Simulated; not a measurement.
The neutral meitnerium atom; electrons: [Rn] 5f14 6d7 7p2 (high spin). The calculation used the in-house radial solver at this level: scalar-relativistic Kohn-Sham, LDA (Slater exchange, Perdew-Wang correlation), spin-polarised, spherical densities, point nucleus.

Wanted: the radial probability densities P² of 6d up and 5f up.

5f up: outer maximum at 0.655 bohr, ⟨r⟩ = 0.777 bohr, 1 node, eigenvalue −54.2 eV; 6d up: outer maximum at 1.53 bohr, ⟨r⟩ = 1.91 bohr, 3 nodes, eigenvalue −10.4 eV.

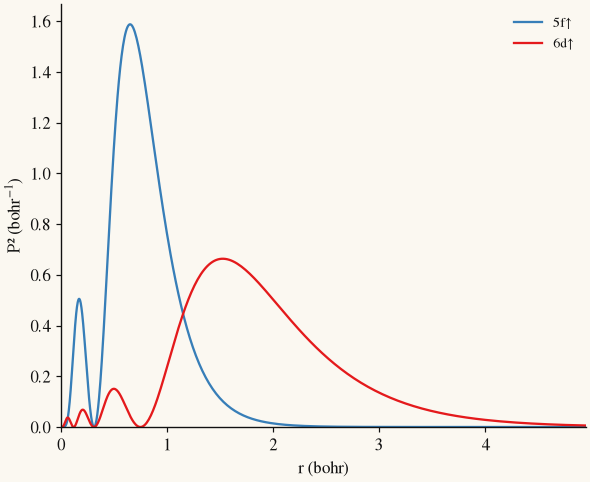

The run behind this took 0.52 s of wall time on one thread (processor not recorded).
